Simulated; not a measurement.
Single-point calculation, with input and output: Zr₂TiO₆

System: Zr₂TiO₆ (9 atoms in the cell).
Method: DFT PBE, scalar-relativistic, plane waves, PAW, no spin polarisation.

The structure was made by a generator, so it may or may not be a known phase.

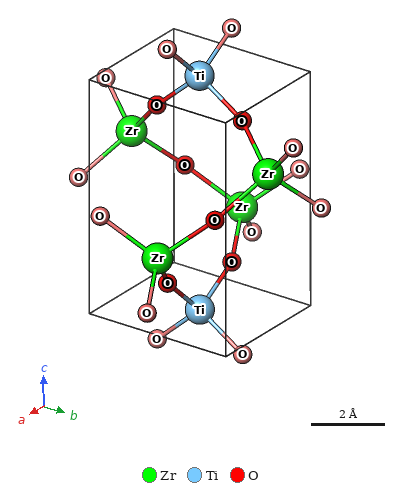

*The structure (ball-and-stick view of the reduced cell, seen slightly off an axis; neighbours outside the cell are drawn fainter).*

Near neighbours in the crystal (not all of them lie inside the picture): Zr has 4 O at 1.96 to 1.97 Å; Ti has 4 O at 1.82 Å; O has 1 Ti at 1.82 Å and 1 Zr at 1.97 Å; O has 2 Zr at 1.96 Å.

Input:
```yaml
crystal:
  lattice:
    - [5.1749578689, -3.0777889005, 0.2791080878]
    - [5.1749578689, 3.0777889005, 0.2791080878]
    - [-0.3834891206, 0.0, 6.6565917674]
  atoms:
    - { symbol: Zr, position: [0.0011232925, 0.500552718, 0.3280373458] }
    - { symbol: Zr, position: [0.499447282, 0.9988767075, 0.6719626542] }
    - { symbol: Ti, position: [0.499504251, 0.500495749, 0.0] }
    - { symbol: O, position: [0.7724202446, 0.4349255934, 0.1561763527] }
    - { symbol: O, position: [0.7910253937, 0.7893366093, 0.5013807208] }
    - { symbol: O, position: [0.4312245646, 0.7704828255, 0.8404522167] }
    - { symbol: O, position: [0.5650744066, 0.2275797554, 0.8438236473] }
    - { symbol: O, position: [0.2106633907, 0.2089746063, 0.4986192792] }
    - { symbol: O, position: [0.2295171745, 0.5687754354, 0.1595477833] }
basis:
  ecutwfc: 420
kpoints:
  mp_grid: { grid: [4, 4, 4] }
  band_path: { path: [VBM, CBM], npoints: 2 }
hamiltonian:
  xc: pbe
scf:
  occupations: { method: gaussian, width: 0.02 }
output:
  forces: false
  stress: false
  eigenvalues: true
checkpoint:
  read: start.run
  write: ck
  compress: false
  write_wavefunctions: false
  write_every: 100000
```

Run as:
```bash
dft run input.yaml --threads 4 --pin off --max-ram 8192MiB --backend cpu --events-out ev --progress --plain --runs-dir out
```

Log:
```
Warning: checkpoint.read: basis.xc_grid differs: saved 2, current 1 (points along each axis for each point of the dense box; where the key is left out runs that use forces, runs that use the stress, dielectric runs by a finite field, finite-displacement phonons, runs of phonons.displacement_patterns under a GGA or a meta-GGA, phonons by method: dfpt, dielectric runs by the response, runs on support functions, runs on PAW files under a meta-GGA or a hybrid on one, runs at kind: all_electron or under a hybrid on a GGA, runs under a text's formulas of a gradient, and runs on PAW files that evaluate rPW86 or Becke's exchange or LYP's correlation can take a finer level, which can go by the root key accuracy; a number is taken as typed: the saved number, typed, holds this deck to the state's level, where the deck is accepted there); the SCF iterates at this deck's level from the saved density; a trajectory continued from that state goes on on another energy surface; basis.xc_grid: 2, typed and accepted, keeps it on the saved one
Engine: dft, aarch64-unknown-linux-gnu
Pseudopotentials: kind: paw
Pseudopotential: Zr, paw, valence charge 12, recommended cutoff 420 eV (normal), Zr.paw
Pseudopotential: Ti, paw, valence charge 12, recommended cutoff 420 eV (normal), Ti.paw
Pseudopotential: O, paw, valence charge 6, recommended cutoff 420 eV (normal), O.paw
Functional definition: PBE
  parameter kappa = 0.804
  parameter beta = 0.06672455060314922
  exchange = pbe_x(kappa = kappa, mu = beta*pi^2/3)
  correlation = pbe_c(beta = beta)
Crystal: 9 atoms, lattice volume = 212.704 Å³
Basis set: ecut = 420 eV, 4117 PW (Γ)
Bands: 45, of which v1, the nominal top of the filled ones, is band 36 counted from 1 (35 counted from 0)
Symmetry: 2 space group operations
Space group: C2 (ITA 5), of the structure as read, at distance tolerance 6.0e-5 Å
k-points: 24 of 64 (time reversal used)
Non-local potential: Zr, projectors of the file, l = 0: 3, l = 1: 2, l = 2: 2, l = 3: 2
Non-local potential: Ti, projectors of the file, l = 0: 3, l = 1: 2, l = 2: 3, l = 3: 1
Non-local potential: O, projectors of the file, l = 0: 2, l = 1: 2, l = 2: 1
PAW form: soft (Blöchl's): semilocal exchange-correlation on the pseudo side does not see the compensation charge
PAW one-centre angular grid: Zr, 590 points (default); XC on 64 Gauss nodes
PAW one-centre angular grid: Ti, 590 points (default); XC on 64 Gauss nodes
PAW one-centre angular grid: O, 110 points (default); XC on 64 Gauss nodes
Initial density: read from a saved state, or passed on in memory by an earlier SCF of this step, an earlier step, the calling program or the single point that the run made first
Initial wavefunctions: pseudopotential atomic-orbital guess
Functional: x = pbe(κ = 0.804, μ = 0.2195149727645171), c = pbe(β = 0.06672455060314922)
iter 1 solved again at ethr=1.46e-8 eV; its pass at ethr=3.10e-3 eV (dr2=1.05e-5 eV) is discarded
SCF iter   1: F=—  HF=-14285.260980 eV  |F-HF|=—  |Δ(HF+E_count)|=         —  Δρ=1.96e-6  dr2=7.77e-9  ethr=1.46e-8  ⟨swp⟩=3.9  Hψ=7847  notcnv=0
preconditioner: auto → Resta (q_TF=auto, 2.278 Å⁻¹)  ε∞=3.8  [insulator: Δε(μ)=4.125 eV  Ē_g=10.493 eV  σ=0.020 eV  W_gap=1.00  n_scr=44 (ndim 8)  ℏωp=17.6 eV  f_vac=0.366  D(μ)=0.00/eV (n_scr^D=0)  ε∞_Penn≈3.8]
SCF iter   2: F=-14285.260980 eV  HF=-14285.260980 eV  |F-HF|=5.58e-9  |Δ(HF+E_count)|=   6.47e-9  Δρ=1.07e-6  dr2=2.90e-9  ethr=1.08e-11  ⟨swp⟩=5.8  Hψ=2871  notcnv=0
SCF 1 converged in 2 iterations: F = -14285.260980 eV  dr2 = 2.90e-9
  greatest PAW one-centre occupation: 0.999 electrons in one spin orbital (limit 2), on the Ti atom at site 2 (counted from 0), in its partial waves of l = 0
NSCF: frozen V_eff on 68 k-points
NSCF: frozen V_eff on 68 k-points
NSCF: frozen V_eff on 68 k-points
NSCF: frozen V_eff on 68 k-points
NSCF: frozen V_eff on 45 k-points
NSCF: frozen V_eff on 45 k-points
NSCF: frozen V_eff on 37 k-points
NSCF: frozen V_eff on 29 k-points
NSCF: frozen V_eff on 8 k-points
NSCF: frozen V_eff on 10 k-points
NSCF: frozen V_eff on 6 k-points
NSCF: frozen V_eff on 2 k-points
NSCF: frozen V_eff on 3 k-points
NSCF: frozen V_eff on 3 k-points
SCF converged after 2 iterations
Free energy (F): -14285.260980 eV
Harris-Foulkes:  -14285.260980 eV  (|F-HF|=5.58e-9)
Internal energy: -14285.260980 eV  (E = F + TS)
E sigma→0 (E₀):  -14285.260980 eV
Fermi energy:    2.826272 eV
--- Per-component energies (eV) ---
  E_band       = -964.432237
  E_kinetic    = 1989.857884
  E_local      = -7862.074009  (includes V_loc(G=0)·N_el)
  E_nonlocal   = 444.724244
  E_hartree    = 3035.858064
  E_xc         = -864.115057
  E_vxc        = -1068.552458  (∫ρ·V_xc dr)
  E_paw        = -7900.231674  (= ΣΔE_a)
  E_vpaw       = -540.119414  (= ΣTr[D̂ρ^β])
  E_aug_tail   = 0.014829  (compensation charges beyond the density's cutoff)
  E_ewald      = -3129.295262
  E_smearing   = -0.000000  (= −TS)
  E_closure    = 0.000000  (closes the sum)
  Σ components = -14285.260980   (vs F -14285.260980, Δ=0.00e0)
--- Band table (eV; the first three rows and the last of 24) ---
  k-point 0: bands = ["-54.3228", "-45.8312", "-45.8210", "-30.6980", "-30.6938", "-30.6932", "-24.3563", "-24.2790", "-24.1924", "-24.1810", "-24.0989", "-24.0133", "-14.9218", "-14.4332", "-14.2463", "-14.2459", "-14.2423", "-14.0252", "-1.9267", "-1.8990", "-1.8746", "-1.7232", "-1.5770", "-1.4108", "-1.4007", "-1.1798", "-1.1639", "-0.2005", "-0.1877", "-0.0702", "0.0259", "0.0996", "0.2031", "0.5318", "0.5896", "0.6677", "4.8886", "5.4151", "5.5861", "5.7824", "6.1763", "6.3480", "6.5714", "6.6306", "7.1565"]
  k-point 1: bands = ["-54.3228", "-45.8312", "-45.8210", "-30.6980", "-30.6938", "-30.6932", "-24.3563", "-24.2775", "-24.1928", "-24.1805", "-24.1006", "-24.0133", "-14.8711", "-14.5514", "-14.2535", "-14.2363", "-14.1765", "-14.0253", "-1.9006", "-1.8867", "-1.8383", "-1.8076", "-1.5234", "-1.5017", "-1.3852", "-1.2987", "-0.8430", "-0.5057", "-0.4360", "-0.0211", "0.0135", "0.0858", "0.5027", "0.5292", "0.6781", "0.7145", "5.0092", "5.1680", "5.7803", "5.9383", "6.0445", "6.2175", "6.2889", "6.8103", "7.5915"]
  k-point 2: bands = ["-54.3228", "-45.8312", "-45.8210", "-30.6980", "-30.6938", "-30.6932", "-24.3562", "-24.2760", "-24.1932", "-24.1801", "-24.1023", "-24.0134", "-14.7527", "-14.7117", "-14.2570", "-14.2326", "-14.1343", "-14.0254", "-1.8848", "-1.8784", "-1.8164", "-1.7640", "-1.6962", "-1.5062", "-1.4028", "-1.0474", "-0.9628", "-0.5512", "-0.4586", "-0.2780", "0.0325", "0.1272", "0.4920", "0.7339", "0.7518", "0.7639", "4.9884", "5.1742", "5.6998", "5.9252", "6.0621", "6.1116", "6.7591", "6.9625", "7.0928"]
  k-point 23: bands = ["-54.3228", "-45.8311", "-45.8210", "-30.6977", "-30.6942", "-30.6930", "-24.3562", "-24.2761", "-24.1930", "-24.1852", "-24.0992", "-24.0136", "-14.7076", "-14.5569", "-14.4322", "-14.2517", "-14.1399", "-14.0278", "-1.8645", "-1.8191", "-1.7631", "-1.6407", "-1.6238", "-1.6179", "-1.0598", "-0.9283", "-0.6690", "-0.6677", "-0.5971", "-0.5226", "-0.2107", "0.0441", "0.2840", "0.3774", "0.5500", "0.5893", "5.5125", "5.8070", "6.0281", "6.2835", "6.4687", "6.7093", "6.7420", "7.4436", "7.5300"]
```

Key numbers:

```json
{"quantity": "outcome", "value": "converged"}
{"quantity": "space group (tolerance 0.01 Å)", "value": "C2 (5)"}
{"quantity": "electrons treated", "value": "72"}
{"quantity": "free energy", "value": "−14285.2610 eV"}
{"quantity": "Fermi energy", "value": "2.826 eV"}
{"quantity": "gap on the k-point mesh", "value": "4.12 eV"}
{"quantity": "gap on the band path", "value": "4.12 eV"}
{"quantity": "hardware", "value": "4 threads of Arm Neoverse V2, 24 GiB of memory available, shared host"}
{"quantity": "wall time", "value": "44 s (CPU time 2.9 min)"}
{"quantity": "peak memory", "value": "0.7 GiB"}
```
